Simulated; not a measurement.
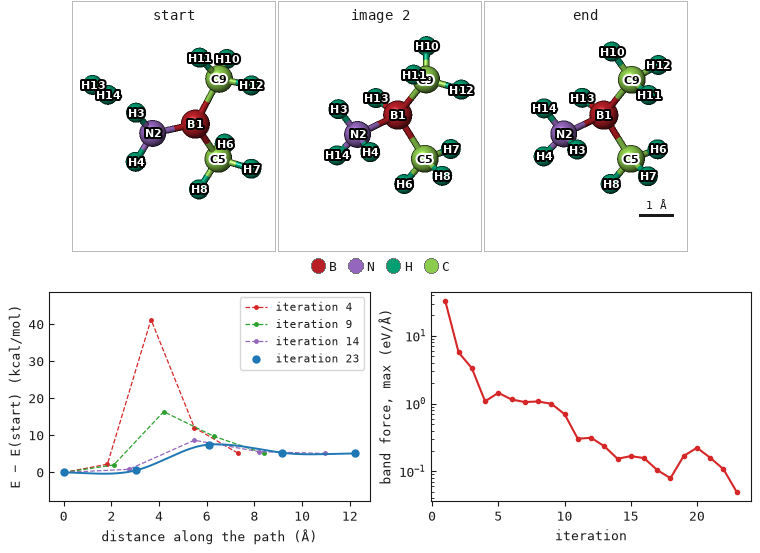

A nudged-elastic-band calculation for C₂H₁₀BN, made up at the start of C₂H₈BN and H₂. Images are numbered from 0 (start) to 4 (end). The plot follows the band through its iterations. The picture is a ball-and-stick view, seen at a tilt.

The calculation used an electronic-structure code, RKS PBE-D4/6-31G*. Settings: 3 movable images; no climbing image; force threshold 0.05 eV/Å; iteration limit 60; starting path through a guess of the saddle point.

> Did the band converge, and can the barrier be trusted?

The run is converged, with reservations. The band converged in 23 iterations. The largest component of the band force went from 32 to 0.05 eV/Å. No image climbed, so unless symmetry puts the highest image on the saddle point, the true maximum along this path can be higher. So few images resolve the path coarsely. The first iteration put the highest image at 173.5 kcal/mol. The energy climbs by 7.5 kcal/mol to image 2 and then falls by 2.4 kcal/mol, so the end point sits at +5.1 kcal/mol.

Limits of the set-up: the start holds two separate molecules, 2.7 Å apart at their closest, whose relative position is a soft coordinate.

Cost: 3.5 min on 1 thread of Arm Neoverse V1, on a shared host, peak memory 0.14 GiB.
